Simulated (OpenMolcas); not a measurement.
# SnF4 (SMILES [F][Sn]([F])([F])[F]): a chain of runs, part 2 of 3

OpenMolcas 26.06.

## Step 5: The energy along one coordinate at SC-NEVPT2(2,2)/ANO-RCC-VDZP (DKH2, RICD fitting, pt2 variant SC-NEVPT2) (run 4)

Contents of step4.inp:

```
>>> COPY $CurrDir/step2.RasOrb $Project.RasOrb
>>> ForEach K in (1, 2, 3, 4, 5, 6, 7, 8, 9)

&gateway
  coord=$CurrDir/point$K.xyz
  basis=ANO-RCC-VDZP
  group=NoSym
  ricd

&seward

&rasscf
  fileorb=$Project.RasOrb
  spin=1
  nactel=2 0 0
  inactive=42
  ras2=2
  orblisting=Nothing

&caspt2
  sc-nevpt2
  frozen=22
>>> EndDo
```

Run with:

```bash
export MOLCAS_MEM=1860
pymolcas step4.inp > step4.log
```

Standard output:

```text
--- Start Module: gateway ---

                                              &GATEWAY

                       available to each process: 1.9 GB of memory, 1 thread

++    Symmetry information:
      ---------------------

                    Character Table for C1

                             E
                    a        1  x, y, xy, Rz, z, xz, Ry, yz, Rx, I
--

++    Basis set information:
      ----------------------

      Basis set label: F.ANO-RCC...3S2P1D.

      Electronic valence basis set:
      ------------------
      Associated Effective Charge   9.000000 au
      Associated Actual Charge      9.000000 au
      Nuclear Model: Point charge

      Shell  nPrim  nBasis  Cartesian Spherical Contaminant
         s      14       3        X
         p       9       2        X
         d       4       1                 X

      Basis set label: SN.ANO-RCC...6S5P3D1F.

      Electronic valence basis set:
      ------------------
      Associated Effective Charge  50.000000 au
      Associated Actual Charge     50.000000 au
      Nuclear Model: Point charge

      Shell  nPrim  nBasis  Cartesian Spherical Contaminant
         s      22       6        X
         p      19       5        X
         d      13       3                 X
         f       5       1                 X

      Basis set label: F.ANO-RCC...3S2P1D.

      Electronic valence basis set:
      ------------------
      Associated Effective Charge   9.000000 au
      Associated Actual Charge      9.000000 au
      Nuclear Model: Point charge

      Shell  nPrim  nBasis  Cartesian Spherical Contaminant
         s      14       3        X
         p       9       2        X
         d       4       1                 X
--

++    Molecular structure info:
      -------------------------

                    ************************************************
                    **** Cartesian Coordinates / bohr, angstrom ****
                    ************************************************

     Center  Label                x              y              z                     x              y              z
        1      F1               0.223515      -1.485068       2.816561              0.118279      -0.785864       1.490460
        2      SN2              0.018708      -0.027779      -0.015685              0.009900      -0.014700      -0.008300
        3      F3              -2.429054       2.532233       0.147588             -1.285400       1.340000       0.078100
        4      F4              -0.902533      -2.388236      -2.495950             -0.477600      -1.263800      -1.320800
        5      F5               3.160567       1.391216      -0.845086              1.672500       0.736200      -0.447200

                    ***************************************
                    *    InterNuclear Distances / bohr    *
                    ***************************************

               1 F1            2 SN2           3 F3            4 F4            5 F5
    1 F1       0.000000
    2 SN2      3.191748        0.000000
    3 F3       5.504384        3.545682        0.000000
    4 F4       5.505132        3.545724        5.790473        0.000000
    5 F5       5.505174        3.545804        5.790611        5.789507        0.000000

                    *******************************************
                    *    InterNuclear Distances / angstrom    *
                    *******************************************

               1 F1            2 SN2           3 F3            4 F4            5 F5
    1 F1       0.000000
    2 SN2      1.689000        0.000000
    3 F3       2.912795        1.876294        0.000000
    4 F4       2.913190        1.876316        3.064186        0.000000
    5 F5       2.913213        1.876359        3.064260        3.063675        0.000000
--

            Nuclear Potential Energy            607.83750951 au

--- Stop Module: gateway /rc=_RC_ALL_IS_WELL_ ---
--- Module gateway spent 14 seconds ---

--- Start Module: seward ---

                                              &SEWARD

                       available to each process: 1.9 GB of memory, 1 thread

               SEWARD will generate:
                  Multipole Moment integrals up to order  2
                  Kinetic Energy integrals
                  Nuclear Attraction integrals (point charge)
                  One-Electron Hamiltonian integrals
                  Velocity integrals
                  Relativistic Douglas-Kroll-Hess integrals:
                    - Parametrization         : EXP
                    - DKH order of Hamiltonian: 2
                    - DKH order of Properties : 0
                         - multipole moment operators
                         - electric potential operators
                         - contact operators
                  Orbital angular momentum around (  0.0165  -0.0121  -0.0462 )
                  Velocity quadrupole around (  0.0165  -0.0121  -0.0462 )
                  Atomic mean-field integrals
                  RI decomposed two-electron repulsion integrals stored Cholesky style
                   - acCD auxiliary basis
                   - CD Threshold:   1.00E-04

                   Integrals are discarded if absolute value <: 1.00E-14
                   Integral cutoff threshold is set to       <: 1.00E-16

            Nuclear Potential Energy            607.83750951 au

      Basis set specifications :
      Symmetry species         a
      Basis functions           99

--- Stop Module: seward /rc=_RC_ALL_IS_WELL_ ---
--- Module seward spent 9 seconds ---

--- Start Module: rasscf ---

                                              &RASSCF

[... 86 lines left out ...]
                                         RASSCF iterations: Energy and convergence statistics
[... 23 lines left out ...]
      conf/sym  11     Coeff  Weight
[... 24 lines left out ...]
      Final state energy(ies):
[... 110 lines left out ...]
      Spin density orbitals for root   1 are written to the SPDORB.1 file
[... 93 lines left out ...]
      Reference energy:       -6570.7836334198
[... 16 lines left out ...]
      Total energy:           -6571.9385598744
[... 266 lines left out ...]
      Convergence after 14 iterations
[... 16 lines left out ...]
      Natural orbitals and occupation numbers for root  1
[... 23 lines left out ...]
::    RASSCF root number  1 Total energy:  -6570.81257084
[... 120 lines left out ...]
 ###    WARNING: User changed nr of frozen orbitals.                         ###
[... 84 lines left out ...]
      Total energy:           -6571.9709919554
[... 15 lines left out ...]
      Reference weight:           0.78801
[... 272 lines left out ...]
      Note: transformation to natural orbitals
[... 12 lines left out ...]
      *                                                    Final results                                                     *
[... 20 lines left out ...]
      Von Neumann Entropy (Root   1) =  0.14747
[... 165 lines left out ...]
      Imaginary shift                            0.00
[... 40 lines left out ...]
      Reference weight:           0.78518
[... 27 lines left out ...]
::    SC-NEVPT2 Root  1     Total energy:  -6571.96142731
[... 261 lines left out ...]
      printout of CI-coefficients larger than  0.05 for root  1
[... 12 lines left out ...]
++    Final optimization conditions:
[... 46 lines left out ...]
      Dipole Moment (debye):
[... 154 lines left out ...]
 Compute H0 matrices for state    1
[... 29 lines left out ...]
  FINAL SC-NEVPT2 RESULT:
[... 191 lines left out ...]
      Nuclear repulsion energy =  544.19351721
[... 91 lines left out ...]
      energy=   -6570.722550
[... 15 lines left out ...]
      RASSCF energy for state  1                  -6570.72255004
[... 120 lines left out ...]
      Natural orbitals for root   1 are written to the RASORB.1 file
[... 92 lines left out ...]
  FINAL PC-NEVPT2 RESULT:
[... 15 lines left out ...]
      Reference energy:       -6570.7225500432
[... 258 lines left out ...]
                                         RASSCF iterations: Energy and convergence statistics
[... 23 lines left out ...]
      conf/sym  11     Coeff  Weight
[... 24 lines left out ...]
      Final state energy(ies):
[... 111 lines left out ...]
      Spin density orbitals for root   1 are written to the SPDORB.1 file
[... 93 lines left out ...]
      Reference energy:       -6570.6971794850
[... 16 lines left out ...]
      Total energy:           -6571.8248153572
[... 266 lines left out ...]
      Convergence after 10 iterations
[... 16 lines left out ...]
      Natural orbitals and occupation numbers for root  1
[... 23 lines left out ...]
::    RASSCF root number  1 Total energy:  -6570.68943166
[... 121 lines left out ...]
 ###    WARNING: User changed nr of frozen orbitals.                         ###
[... 84 lines left out ...]
      Total energy:           -6571.8116147921
[... 15 lines left out ...]
      Reference weight:           0.79153
[... 272 lines left out ...]
      Note: transformation to natural orbitals
[... 12 lines left out ...]
      *                                                    Final results                                                     *
[... 20 lines left out ...]
      Von Neumann Entropy (Root   1) =  0.99756
[... 166 lines left out ...]
      Imaginary shift                            0.00
[... 40 lines left out ...]
      Reference weight:           0.79170
[... 27 lines left out ...]
::    SC-NEVPT2 Root  1     Total energy:  -6571.80857588
[... 263 lines left out ...]
      printout of CI-coefficients larger than  0.05 for root  1
[... 12 lines left out ...]
++    Final optimization conditions:
[... 46 lines left out ...]
      Dipole Moment (debye):
[... 60 lines left out ...]
      NBO located      1.000 non-bonded electrons on atom SN2
      NBO located      1.000 non-bonded electrons on atom SN2
      NBO located      1.000 non-bonded electrons on atom SN2
      NBO located      1.013 non-bonded electrons on atom F3
      NBO located      1.000 non-bonded electrons on atom F3
      NBO located      0.999 non-bonded electrons on atom F3
      NBO located      1.000 non-bonded electrons on atom F4
      NBO located      1.019 non-bonded electrons on atom F4
      NBO located      1.008 non-bonded electrons on atom F4
      NBO located      1.000 non-bonded electrons on atom F5
      NBO located      1.013 non-bonded electrons on atom F5
      NBO located      1.004 non-bonded electrons on atom F5
      The remaining    8.173 electrons are to be considered as diffuse
--

--

      Average orbitals are written to the RASORB file
      Natural orbitals for root   1 are written to the RASORB.1 file
      Spin density orbitals for root   1 are written to the SPDORB.1 file

--- Stop Module: rasscf /rc=_RC_ALL_IS_WELL_ ---
--- Module rasscf spent 7 seconds ---

--- Start Module: caspt2 ---

                                              &CASPT2

                       available to each process: 1.9 GB of memory, 1 thread

 ###############################################################################
 ###    WARNING: User changed nr of frozen orbitals.                         ###
 ###############################################################################

++    Wave function specifications:
      -----------------------------

      Number of closed shell electrons          40
      Number of electrons in active shells       2
      Max number of holes in RAS1 space          0
      Max number of electrons in RAS3 space      0
      Number of inactive orbitals               20
      Number of active orbitals                  2
      Number of secondary orbitals              55
      Spin quantum number                      0.0
      State symmetry                             1
      Number of CSFs                             3
      Number of CASSCF root(s) available         1
      NEVPT2 state passed to geometry opt.       1
      A file JOBMIX will be created
      This is a CASSCF or RASSCF reference function
--

++    Orbital specifications:
      -----------------------

      Symmetry species                           1
                                                 a
      Frozen orbitals                           22
      Inactive orbitals                         20
      Active orbitals                            2
      Secondary orbitals                        55
      Deleted orbitals                           0
      Number of basis functions                 99
--

++    NEVPT2 specifications:
      ----------------------

      Type of calculation                        SS-NEVPT2
      Internal contraction for energies          partially and strongly contracted
                                                 (PC-NEVPT2 and SC-NEVPT2)
      Denominator threshold for SC-NEVPT2        1.00E-09
      Fock operator                              state-specific
      0th-order Hamiltonian                      DYALL
      IPEA shift                                 0.00
      Real shift                                 0.00
      Imaginary shift                            0.00
      The input orbitals will be transformed to quasi-canonical
--

--------------------------------------------------------------------------------
 Estimated memory requirements:
  POLY3 :                   250070
  RHS:                      920516
  SIGMA :                   896800
  PRPCTL:                        0
 Available workspace:    232485612

++ NEVPT2 computation for group   1

********************************************************************************
 Multi-State initialization phase begins for group   1
--------------------------------------------------------------------------------
********************************************************************************
 Compute H0 matrices for state    1
--------------------------------------------------------------------------------
--------------------------------------------------------------------------------
 H0 matrices have been computed.

********************************************************************************
  NEVPT2 EQUATION SOLUTION
--------------------------------------------------------------------------------

  Total nr of NEVPT2 parameters:
   Before reduction:      786875
   After  reduction:      776850

 Variance of |WF0>:       5.7838441405
-----------------------------------------------------------------------------------------------------------------------------

  FINAL PC-NEVPT2 RESULT:

      Reference energy:       -6570.6882679023
      E2 (Non-variational):      -1.1196704465
      E2 (Variational):          -1.1196704465
      Total energy:           -6571.8079383488
      Residual norm:              0.0000000000
      Reference weight:           0.79172

      Contributions to the PC-NEVPT2 correlation energy
      Active & Virtual Only:         -0.0000018131
      One Inactive Excited:          -0.0826908963
      Two Inactive Excited:          -1.0369777371

  FINAL SC-NEVPT2 RESULT:

      Reference energy:       -6570.6882679023
      E2 (Non-variational):      -1.1196699560
      E2 (Variational):          -1.1196699560
      Total energy:           -6571.8079378583
      Residual norm:              0.0000000000
      Reference weight:           0.79172

      Contributions to the SC-NEVPT2 correlation energy
      Active & Virtual only:         -0.0000018206
      One Inactive Excited:          -0.0826904026
      Two Inactive Excited:          -1.0369777328

   (Skip denominator check etc. with SC-NEVPT2 wavefunction)

   (Skipping property calculation,
    use PROP keyword to activate)
--

  Total SC-NEVPT2 energies:
::    SC-NEVPT2 Root  1     Total energy:  -6571.80793786

  A NEW JOBIPH FILE NAMED 'JOBMIX' IS PREPARED.
********************************************************************************
--- Stop Module: caspt2 /rc=_RC_ALL_IS_WELL_ ---
--- Module caspt2 spent 2 seconds ---

>>> END FOREACH

.##################.
.# Happy landing! #.
.##################.

    Timing: Wall=342.10 User=311.92 System=28.45
```

It took 5.7 min on 1 thread of AMD EPYC 7R43 (Zen 3), shared host; peak memory 0.38 GiB.

The scan, from its lowest point:

```csv
Sn2–F1 (Å),energy (kJ/mol)
1.689,84.6
1.876,0.0
2.064,24.6
2.345,130.0
2.721,279.0
3.190,383.3
3.753,418.1
4.503,425.9
5.629,427.6
```

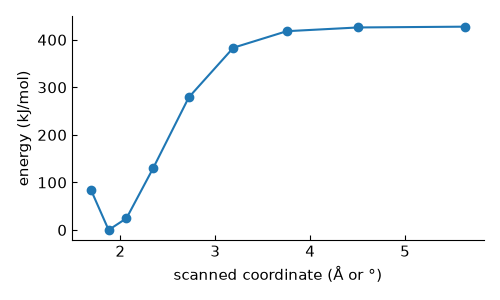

Energy along the scan.

[end of part 2 of 3]
